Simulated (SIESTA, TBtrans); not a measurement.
# Green-function transport: 7 layers of MgO(001) between ordered CoFe, Fe at both faces (100) leads (relaxed at zero bias, lead layers held), part 3 of 5

A study of how the conductance of 7 layers of MgO(001) between ordered CoFe, Fe at both faces (100) leads (relaxed at zero bias, lead layers held) changes with the level of theory. The current runs along the third cell vector; the first and last atoms are layers of the leads.

SIESTA 5.4.2 and TBtrans 5.4.2; PBE, numerical atomic orbitals (DZP), PseudoDojo norm-conserving files converted to PSML; other levels are named step by step (the session's first sound run).

So far. Step 2 (Relaxation with the leads held): The path lists 6 of the run's 7 geometries; the energy of the last one is missing from the table. From the first geometry to the last the energy changes by -0.110 eV. Step 3 (One principal layer of the lead): SIESTA lists orbital radii in bohr. The longest on the lead's atoms, 6.58 bohr, is 3.48 Å, so two such orbitals overlap up to 6.96 Å; the nearest atoms of layers two apart are 10.20 Å apart.

### Step 4. The junction at zero bias, case PBE, DZP, periodic

This step: PBE, numerical atomic orbitals (DZP), PseudoDojo norm-conserving files converted to PSML; periodic run of the junction (SIESTA 5.4.2).

System of this step: 7 layers of MgO(001) between ordered CoFe, Fe at both faces (100) leads as built, then relaxed. The cell holds 31 atoms: 8 Co, 9 Fe, 7 O and 7 Mg. Its edges and angles: a = 2.857 Å, b = 2.857 Å, c = 40.236 Å, α = 90.0°, β = 90.0°, γ = 90.0°. Regions: left electrode layer, 6 atoms (3 Co and 3 Fe); scattering region, 19 atoms (2 Co, 3 Fe, 7 O and 7 Mg); right electrode layer, 6 atoms (3 Co and 3 Fe). The structure's axis is c.

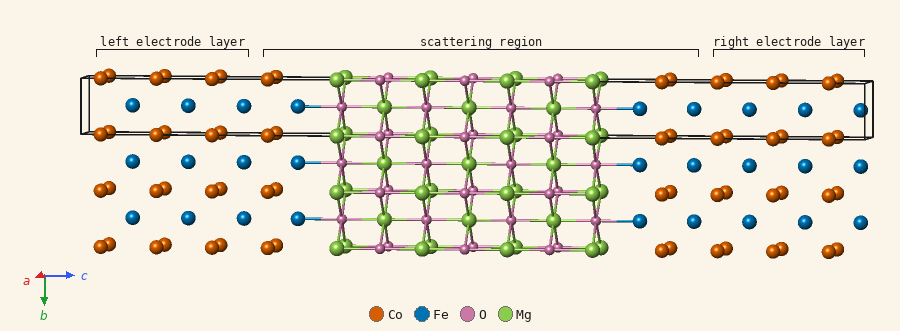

The cell of this step (cobalt orange, iron blue, oxygen pink, magnesium green). 1×3×1 cells are drawn. Some periodic images of atoms are drawn too.

The junction runs as a periodic cell, and its Hamiltonian is saved for the transmission.

Contents of DEV.fdf:

```
SystemLabel DEV
NumberOfAtoms 31
NumberOfSpecies 4
%block ChemicalSpeciesLabel
  1 27 Co
  2 26 Fe
  3 8 O
  4 12 Mg
%endblock ChemicalSpeciesLabel
LatticeConstant 1.0 Ang
%block LatticeVectors
  2.857000 0.000000 0.000000
  0.000000 2.857000 0.000000
  0.000000 0.000000 40.236000
%endblock LatticeVectors
AtomicCoordinatesFormat Ang
%block AtomicCoordinatesAndAtomicSpecies
  0.000000 0.000000 0.714250 1
  1.428500 1.428500 2.142750 2
  0.000000 0.000000 3.571250 1
  1.428500 1.428500 4.999750 2
  0.000000 0.000000 6.428250 1
  1.428500 1.428500 7.856750 2
  0.000000 -0.000000 9.289670 1
  1.428500 1.428500 10.628638 2
  1.428500 1.428500 12.882019 3
  -0.000000 -0.000000 12.840409 4
  -0.000000 -0.000000 15.051690 3
  1.428500 1.428500 15.065036 4
  1.428500 1.428500 17.226778 3
  0.000000 -0.000000 17.222589 4
  0.000000 0.000000 19.404281 3
  1.428500 1.428500 19.410990 4
  1.428500 1.428500 21.579338 3
  -0.000000 0.000000 21.578170 4
  0.000000 0.000000 23.757883 3
  1.428500 1.428500 23.756574 4
  1.428500 1.428500 25.922120 3
  0.000000 -0.000000 25.964352 4
  1.428500 1.428500 28.183658 2
  -0.000000 -0.000000 29.524394 1
  1.428500 1.428500 30.964111 2
  0.000000 0.000000 32.379250 1
  1.428500 1.428500 33.807750 2
  0.000000 0.000000 35.236250 1
  1.428500 1.428500 36.664750 2
  0.000000 0.000000 38.093250 1
  1.428500 1.428500 39.521750 2
%endblock AtomicCoordinatesAndAtomicSpecies
%block DM.InitSpin
  1 1.80
  2 2.60
  3 1.80
  4 2.60
  5 1.80
  6 2.60
  7 1.80
  8 2.60
  23 2.60
  24 1.80
  25 2.60
  26 1.80
  27 2.60
  28 1.80
  29 2.60
  30 1.80
  31 2.60
%endblock DM.InitSpin
XC.Functional GGA
XC.Authors PBE
PAO.BasisSize DZP
PAO.EnergyShift 0.01 Ry
PAO.SplitNorm 0.15
Mesh.Cutoff 300 Ry
ElectronicTemperature 300 K
Spin polarized
MaxSCFIterations 200
SCF.MustConverge true
SCF.DM.Tolerance 0.0001
SCF.H.Tolerance 0.001 eV
SCF.Mixer.Method Pulay
SCF.Mixer.Weight 0.05
SCF.Mixer.History 10
WriteMullikenPop 1
%block kgrid.MonkhorstPack
  10 0 0 0.0
  0 10 0 0.0
  0 0 2 0.0
%endblock kgrid.MonkhorstPack
%block TS.Elecs
  Left
  Right
%endblock TS.Elecs
%block TS.Elec.Left
  HS ELEC.TSHS
  DM-init bulk
  chemical-potential Left
  semi-inf-direction -A3
  electrode-position 1
  bulk true
  Eta 0.0001 eV
  Out-of-core false
  tbt.Out-of-core false
%endblock TS.Elec.Left
%block TS.Elec.Right
  HS ELEC.TSHS
  DM-init bulk
  chemical-potential Right
  semi-inf-direction +A3
  electrode-position end -1
  bulk true
  Eta 0.0001 eV
  Out-of-core false
  tbt.Out-of-core false
%endblock TS.Elec.Right
%block TS.ChemPots
  Left
  Right
%endblock TS.ChemPots
%block TS.ChemPot.Left
  mu V/2
  contour.eq
    begin
      C-Left
      T-Left
    end
%endblock TS.ChemPot.Left
%block TS.Contour.C-Left
  part circle
  from -120.0 eV + V/2 to -10 kT + V/2
  points 40
  method g-legendre
%endblock TS.Contour.C-Left
%block TS.Contour.T-Left
  part tail
  from prev to inf
  points 10
  method g-fermi
%endblock TS.Contour.T-Left
%block TS.ChemPot.Right
  mu -V/2
  contour.eq
    begin
      C-Right
      T-Right
    end
%endblock TS.ChemPot.Right
%block TS.Contour.C-Right
  part circle
  from -120.0 eV - V/2 to -10 kT - V/2
  points 40
  method g-legendre
%endblock TS.Contour.C-Right
%block TS.Contour.T-Right
  part tail
  from prev to inf
  points 10
  method g-fermi
%endblock TS.Contour.T-Right
TS.Elecs.Neglect.Principal true
TS.Contours.Eq.Pole 2.5 eV
%block TS.Contours.nEq
  neq
%endblock TS.Contours.nEq
%block TS.Contour.nEq.neq
  part line
  from -|V|/2 - 5 kT to |V|/2 + 5 kT
  delta 0.02 eV
  method mid-rule
%endblock TS.Contour.nEq.neq
Diag.ParallelOverK true
SaveElectrostaticPotential true
DM.UseSaveDM true
SolutionMethod diagon
TS.HS.Save true
```

On the command line:

```
> OMP_NUM_THREADS=1 mpirun -n 4 siesta DEV.fdf > periodic.scf0.out
```

The program printed:

```text
[set-up: chosen lines alone; mixer, timer, moment and ruler lines and repeats of a warning are left out throughout]
                           *  WELCOME TO SIESTA  *
reinit: Reading from file DEV.fdf
reinit: System Label: DEV
Semicore shell(s) with  8 electrons included in the valence for Co
Semicore shell(s) with  8 electrons included in the valence for Fe
Semicore shell(s) with  8 electrons included in the valence for Mg
# WARNING: This information might be incomplete!
siesta: System type = bulk
initatomlists: Number of atoms, orbitals, and projectors:     31   477   453
redata: Spin configuration                          = collinear
redata: Mesh Cutoff                                 =   300.0000 Ry
redata: Max. number of SCF Iter                     =      200
Total number of electrons:   392.000000
siesta: k-grid: Number of k-points = 116
Attempting to read DM from file... Failed...
InitMesh: MESH = 30 x 30 x 432 = 388800
InitMesh: Mesh cutoff (required, used) =   300.000   304.736 Ry
[...]
iscf     Eharris(eV)        E_KS(eV)     FreeEng(eV)     dDmax    Ef(eV) dHmax(eV)
   scf:    1   -77938.378900   -78314.168246   -78314.193984  0.624067 -1.776560 97.161209
   scf:    2   -33710.743697   -64117.003029   -64117.050533  0.961098 -3.724023**********
   scf:    3   -69242.330948   -77565.079966   -77565.132154  0.973250 -2.595401321.910953
   scf:    4   -78516.704254   -78296.764266   -78296.791311  0.341679 -2.722567115.660054
   scf:    5   -78220.639541   -78304.557099   -78304.584601  0.118856 -2.808263117.331776
   scf:    6   -78480.109295   -78420.449078   -78420.473482  0.168942 -3.232428 51.120395
   scf:    7   -78449.789411   -78455.554547   -78455.587278  0.186408 -3.804443 18.527398
   scf:    8   -78449.433941   -78454.992714   -78455.024702  0.069564 -3.954358 23.078586
   scf:    9   -78445.092580   -78453.117557   -78453.150624  0.077435 -4.242470 35.615631
   scf:   10   -78465.167712   -78459.653019   -78459.686348  0.016052 -4.167082 27.133283
   scf:   11   -78469.860480   -78465.586095   -78465.620360  0.018883 -4.049624 15.764721
   scf:   12   -78469.055735   -78468.212725   -78468.245949  0.020325 -3.941365  4.419064
   scf:   13   -78468.369839   -78468.371559   -78468.404322  0.010976 -3.920402  1.217589
   scf:   14   -78468.440318   -78468.412376   -78468.444734  0.005324 -3.919848  1.678043
   scf:   15   -78468.545930   -78468.486280   -78468.517400  0.012927 -3.887887  1.551477
   scf:   16   -78468.597799   -78468.547339   -78468.577361  0.015185 -3.841532  0.415077
   scf:   17   -78468.563137   -78468.555637   -78468.585561  0.002790 -3.838994  0.150353
   scf:   18   -78468.571913   -78468.563896   -78468.593703  0.003139 -3.836098  0.174755
   scf:   19   -78468.588077   -78468.576355   -78468.606111  0.005983 -3.834886  0.146871
   scf:   20   -78468.586425   -78468.581658   -78468.611545  0.003147 -3.835376  0.224435
   scf:   21   -78468.589249   -78468.585562   -78468.615548  0.001821 -3.833413  0.123413
   scf:   22   -78468.587590   -78468.586605   -78468.616645  0.000762 -3.833092  0.072994
   scf:   23   -78468.587733   -78468.587180   -78468.617256  0.000466 -3.832241  0.071817
   scf:   24   -78468.588762   -78468.587995   -78468.618171  0.000930 -3.830773  0.082437
   scf:   25   -78468.590847   -78468.589336   -78468.619740  0.002552 -3.825431  0.107381
   scf:   26   -78468.590345   -78468.589814   -78468.620382  0.001842 -3.821153  0.036625
   scf:   27   -78468.589833   -78468.589825   -78468.620425  0.000326 -3.821140  0.019096
   scf:   28   -78468.589811   -78468.589819   -78468.620432  0.000204 -3.821421  0.017200
   scf:   29   -78468.589827   -78468.589824   -78468.620452  0.000146 -3.820916  0.008284
   scf:   30   -78468.589812   -78468.589819   -78468.620464  0.000176 -3.820741  0.009754
   scf:   31   -78468.589790   -78468.589807   -78468.620480  0.000301 -3.820052  0.010387
   scf:   32   -78468.589791   -78468.589799   -78468.620486  0.000133 -3.819931  0.007065
   scf:   33   -78468.589789   -78468.589794   -78468.620489  0.000080 -3.819733  0.007504
   scf:   34   -78468.589775   -78468.589785   -78468.620491  0.000104 -3.819612  0.007390
   scf:   35   -78468.589783   -78468.589784   -78468.620492  0.000029 -3.819655  0.004269
   scf:   36   -78468.589773   -78468.589778   -78468.620493  0.000057 -3.819551  0.003383
   scf:   37   -78468.589761   -78468.589769   -78468.620494  0.000089 -3.819411  0.003233
   scf:   38   -78468.589749   -78468.589759   -78468.620495  0.000097 -3.819361  0.001221
   scf:   39   -78468.589754   -78468.589757   -78468.620495  0.000026 -3.819374  0.001717
   scf:   40   -78468.589747   -78468.589752   -78468.620496  0.000040 -3.819347  0.001791
   scf:   41   -78468.589733   -78468.589743   -78468.620496  0.000080 -3.819269  0.001114
   scf:   42   -78468.589736   -78468.589739   -78468.620496  0.000028 -3.819232  0.000925
SCF Convergence by DM+H criterion
max |DM_out - DM_in|         :     0.0000283597
max |H_out - H_in|      (eV) :     0.0009248011
SCF cycle converged after 42 iterations
[...]
siesta: E_KS(eV) =           -78468.5897
[...]
Max    0.255738    constrained
[...]
siesta: Final energy (eV):
siesta:  Band Struct. =  -14110.203101
siesta:       Kinetic =   37537.481295
siesta:       Hartree =   86093.424066
siesta:         Edftu =       0.000000
siesta:       Eso     =       0.000000
siesta:    Ext. field =       0.000000
siesta:         Exch. =  -12146.504727
siesta:         Corr. =    -649.244597
siesta:     Bulk bias =       0.000000
siesta:   Exch.-corr. =  -12795.749324
siesta:  Ion-electron = -211993.312983
siesta:       Ion-ion =   22689.567206
siesta:       Ekinion =       0.000000
siesta: D3 dispersion =       0.000000
siesta:         Total =  -78468.589739
siesta:         Fermi =      -3.819232
siesta: Atomic forces (eV/Ang):
siesta:      1    0.000000   -0.000000   -0.011568
siesta:      2    0.000000    0.000000   -0.021120
siesta:      3   -0.000000   -0.000000    0.035348
siesta:      4    0.000000    0.000000    0.010546
siesta:      5   -0.000000    0.000000    0.026848
siesta:      6   -0.000000   -0.000000   -0.176078
siesta:      7    0.000000   -0.000000   -0.131523
siesta:      8   -0.000000    0.000000    0.034699
siesta:      9   -0.000000   -0.000000   -0.016000
siesta:     10   -0.000000   -0.000000   -0.035260
siesta:     11    0.000000    0.000000    0.002135
siesta:     12   -0.000000   -0.000000   -0.042156
siesta:     13   -0.000000    0.000000    0.006008
siesta:     14   -0.000000   -0.000000    0.167485
siesta:     15    0.000000    0.000000    0.005935
siesta:     16   -0.000000    0.000000   -0.140395
siesta:     17   -0.000000    0.000000   -0.006949
siesta:     18   -0.000000    0.000000    0.146158
siesta:     19    0.000000   -0.000000    0.012721
siesta:     20   -0.000000   -0.000000   -0.079190
siesta:     21   -0.000000    0.000000    0.011518
siesta:     22   -0.000000    0.000000    0.255738
siesta:     23   -0.000000    0.000000   -0.010251
siesta:     24    0.000000   -0.000000    0.149079
siesta:     25    0.000000   -0.000000    0.017474
siesta:     26   -0.000000    0.000000    0.031647
siesta:     27   -0.000000    0.000000    0.045290
siesta:     28   -0.000000   -0.000000    0.000305
siesta:     29   -0.000000    0.000000    0.041666
siesta:     30   -0.000000   -0.000000   -0.008217
siesta:     31   -0.000000   -0.000000   -0.031987
siesta: ----------------------------------------
siesta:    Tot   -0.000000   -0.000000    0.289904
[...]
WARNING: BASIS_ENTHALPY and BASIS_HARRIS_ENTHALPY files are deprecated. They will be removed in future releases.
[...]
Mulliken Atomic Populations:
Atom #   charge [q] valence [e]      Sz [e]  Species
     1    -0.008355   17.008355    1.733169  Co
     2     0.008344   15.991656    2.915403  Fe
     3    -0.010432   17.010432    1.730803  Co
     4     0.011862   15.988138    2.919230  Fe
     5    -0.014105   17.014105    1.726335  Co
     6     0.019583   15.980417    2.896245  Fe
     7    -0.061643   17.061643    1.731296  Co
     8     0.108462   15.891538    2.980209  Fe
     9    -0.911644    6.911644    0.033041  O
    10     0.867981    9.132019   -0.057790  Mg
    11    -1.012150    7.012150    0.001777  O
    12     1.003702    8.996298    0.004951  Mg
    13    -1.015990    7.015990    0.000155  O
    14     1.011781    8.988219    0.000020  Mg
    15    -1.013923    7.013923    0.000048  O
    16     1.013284    8.986716    0.000095  Mg
    17    -1.016045    7.016045    0.000159  O
    18     1.011498    8.988502    0.000029  Mg
    19    -1.011464    7.011464    0.001826  O
    20     1.003554    8.996446    0.004899  Mg
    21    -0.914999    6.914999    0.032898  O
    22     0.869417    9.130583   -0.057162  Mg
    23     0.108724   15.891276    2.984294  Fe
    24    -0.061322   17.061322    1.729867  Co
    25     0.017963   15.982037    2.893854  Fe
    26    -0.014322   17.014322    1.726163  Co
    27     0.011820   15.988180    2.918396  Fe
    28    -0.010328   17.010328    1.731431  Co
    29     0.009259   15.990741    2.915361  Fe
    30    -0.009192   17.009192    1.733052  Co
    31     0.008682   15.991318    2.920473  Fe
-------------------------------------------
 Total     0.000000               40.150526
[...]
Job completed
Job completed
```

Elapsed: 15 min, on 4 MPI ranks of Arm Neoverse V2, shared host; peak memory 1.3 GiB.

Numbers from this step:

```
free energy  : -78468.6205 eV
Fermi energy : -3.819 eV
orbitals     : 477
```

Mulliken moment by element, in μB:

```
element  atoms   mean  spread (r.m.s.)  least  largest
     Co      8   1.73             0.00   1.73     1.73
     Fe      9   2.93             0.03   2.89     2.98
      O      7   0.01             0.01   0.00     0.03
     Mg      7  -0.02             0.03  -0.06     0.01
```

The atoms farthest from the mean of their element:

```csv
atom,"x, y, z (Å)",Mulliken moment (μB)
Fe23,"1.43, 1.43, 28.18",2.98
Fe8,"1.43, 1.43, 10.63",2.98
Mg10,"0.00, 0.00, 12.84",-0.06
Mg22,"0.00, 0.00, 25.96",-0.06
Fe25,"1.43, 1.43, 30.96",2.89
Fe6,"1.43, 1.43, 7.86",2.90
O9,"1.43, 1.43, 12.88",0.03
O21,"1.43, 1.43, 25.92",0.03
```

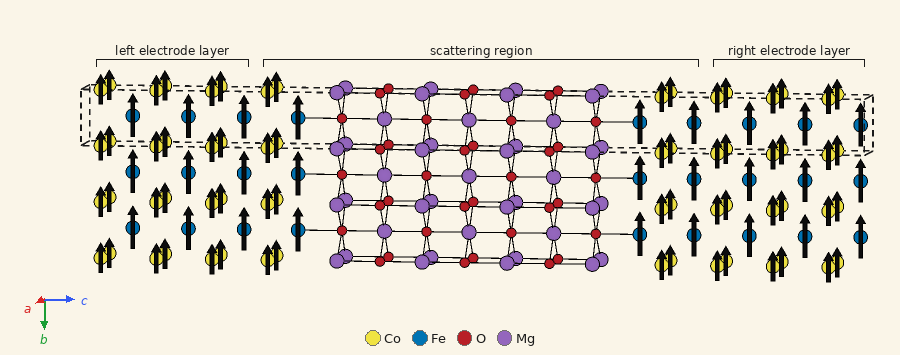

Mulliken moment as arrows, the longest 2.98 μB. Up and down stand for the sign. Arrows give size and sign along the axis of quantisation, drawn up and down the page. 1×3×1 cells are drawn. Some periodic images of atoms are drawn too.

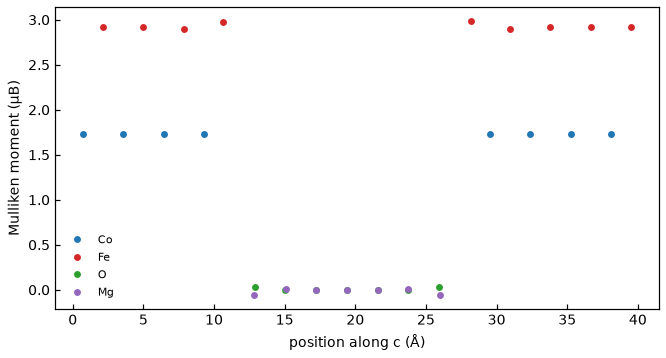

Mulliken moment along the cell.

This run is periodic; the leads' self-energies come in only at the next step.

[end of part 3 of 5]

[Logs are printed without paths, hosts, clocks, repeated set-up lines and the standing remarks that a program may print on its own settings, such as how far it seeks lower states.]

[Hosts, paths, dates, database ids (printed as entryN), source tags and the programs' standing remarks are cut or masked in the printed files.]

[The hand estimate by Mott's formula is printed only where it lies within 25 % of the full integral.]
